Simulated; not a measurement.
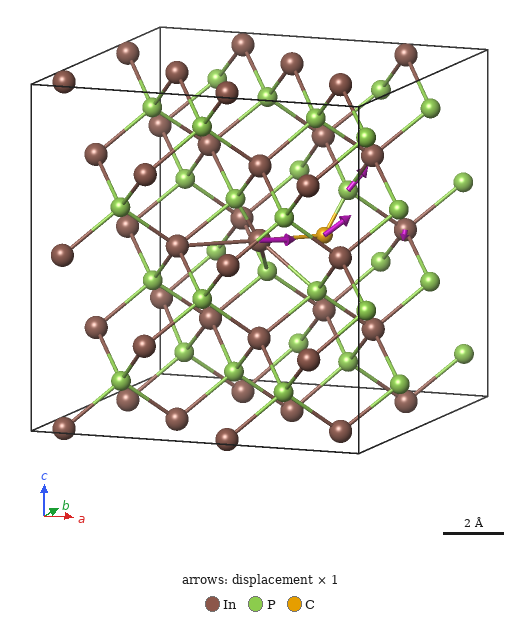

A relaxation of a defect cell of composition In$_{32}$P$_{32}$C (cell charge −1). The starting structure is drawn; purple arrows show the displacements, at their true length.

A ball-and-stick model of the cell of the calculation (origin shifted), seen slightly off an axis.

Computed with an electronic-structure code, DFT, PBEsol, PAW, plane waves. (plane-wave cutoff 420 eV; k-point mesh 1 × 1 × 1; mesh shifted by (0.25, 0.25, 0.25); collinear spin; atoms relaxed in a fixed cell; force threshold 0.03 eV/Å; at most 80 steps)

### Describe the change and its energy.

After 12 geometry steps the energy has fallen by 10.617 eV per cell of the calculation. Largest force component: 28 eV/Å at the start, 0.024 eV/Å at the end. The atom that moves furthest is an In atom (1.35 Å along [1 1 0]). By element the largest moves are In 1.35 Å, C 1.16 Å, P 1.07 Å. The cell stays as it was. Some distances before and after: In–In 2.983 → 4.296 Å, In–P 1.703 → 2.608 Å, C–In 2.965 → 2.138 Å, In–P 2.576 → 2.928 Å. New bonds form, among them: C–In (2.97 → 2.14 Å). Bond angles that change, for instance: P–In–C 64.8° → 105.0°, P–In–P 109.4° → 74.7°, P–In–P 132.7° → 104.9°. Cost: 17 s on 1 × NVIDIA GB200 with 8 threads of Arm Neoverse-V2, peak memory 2.2 GiB.

Limits of the set-up: the cell is charged, on a uniform background, and energies carry no finite-size correction.
